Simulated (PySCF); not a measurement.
## Electronic structure of C2H14N2Si3 (SMILES CN([SiH3])C[SiH2]N[SiH3]) in real space

| atom | x (Å) | y (Å) | z (Å) |
| --- | --- | --- | --- |
| C | 0.8673 | 0.6150 | -2.2604 |
| N | 1.4192 | 0.0207 | -1.0728 |
| Si | 2.1916 | 0.9924 | 0.1087 |
| C | 0.8381 | -1.2688 | -0.7613 |
| Si | -1.0064 | -1.2758 | -0.2618 |
| N | -1.1627 | -0.2070 | 1.0837 |
| Si | -2.5924 | 0.3821 | 1.8620 |
| H | 1.4551 | 1.4870 | -2.5391 |
| H | 0.8978 | -0.1068 | -3.0821 |
| H | -0.1747 | 0.9270 | -2.1205 |
| H | 1.3250 | 1.8497 | 0.9461 |
| H | 2.8959 | 0.0560 | 0.9843 |
| H | 3.0930 | 1.8701 | -0.6390 |
| H | 0.9685 | -1.9207 | -1.6339 |
| H | 1.4264 | -1.7105 | 0.0447 |
| H | -1.8849 | -0.8367 | -1.3529 |
| H | -1.3711 | -2.6481 | 0.1121 |
| H | -0.2981 | 0.1845 | 1.4201 |
| H | -3.2530 | 1.4031 | 1.0402 |
| H | -3.4945 | -0.7526 | 2.0504 |
| H | -2.1491 | 0.9563 | 3.1332 |

Geometry: GFN2-xTB.

Level of theory: PBE0/pcSseg-1, SCF density, gas phase, non-relativistic in PySCF 2.14.0.

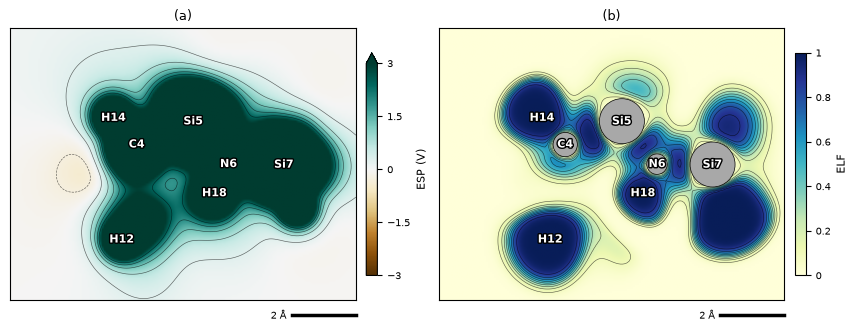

Figure 1. (a) molecular electrostatic potential; (b) electron localisation function on the plane of atoms Si5, N6 and H18. Grey discs cover the atomic cores in the ELF map.

**Read the bonding off the picture.**

The section cuts through C, Si, N and H sites.
Si–N (1.73 Å): the ELF peaks at about 0.90 between the atoms: a polar covalent bond.
C–Si (1.91 Å): the ELF peaks at about 0.95 between the atoms, as expected for a covalent bond.
N–H (1.01 Å): the ELF climbs to about 1 towards the hydrogen, as it does in any bond to H: an ordinary covalent bond to hydrogen.
C–H (1.10 Å): the ELF climbs to about 1 towards the hydrogen: a covalent bond by its length.
In this plane, outside the dense part of the molecule, the potential is most negative (−0.4 V) near N2, which lies off the plane.

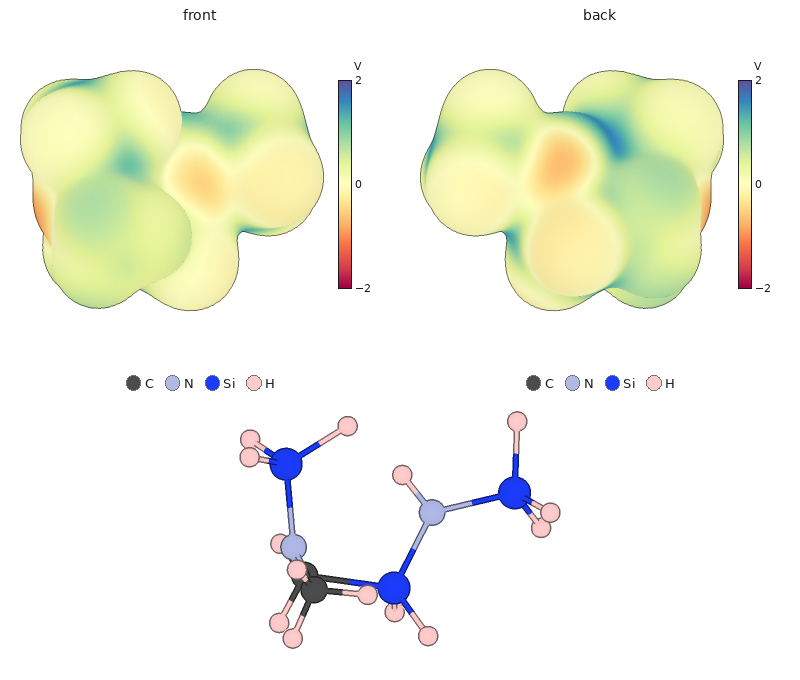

Figure 2. The electrostatic potential painted on the density surface at 0.002 e/bohr³, seen from the front and from behind; red is negative and blue positive. The bare structure is drawn below in the same view.

**Where is the surface potential most negative and most positive?**

The most negative region (about −0.8 V) lies over N2, the most positive (about +1.5 V) over Si3 and H18.

**How polar is the molecule by this calculation?**

Its dipole moment is 0.66 D.

The PBE0/pcSseg-1 NMR shielding run behind this (21 atoms in its input) took 2.6 min on one thread of Intel Xeon at 2.5 GHz, with a peak memory of 1 GiB. The host was shared, so the time is rough.
